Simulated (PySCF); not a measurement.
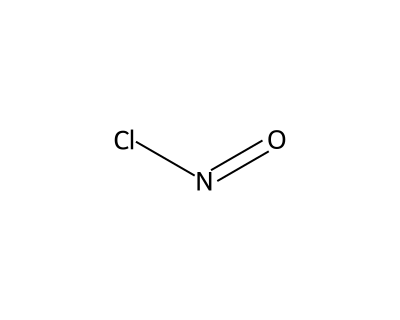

(Drawn from a calculation with PySCF.)

A structural formula.

### Give its SMILES.

O=NCl

### Give the formula, hydrogens included.

NClO.

### An optimisation with PBE0-D3(BJ)/def2-TZVP gave a structure of which point group?

Cs.

The PBE0-D3(BJ)/def2-TZVP geometry optimisation behind this (3 atoms in its input) took 9 s of wall time on one thread of Arm Neoverse V2, with a peak memory of 0.38 GiB. The host was shared with other jobs, which can slow a run.
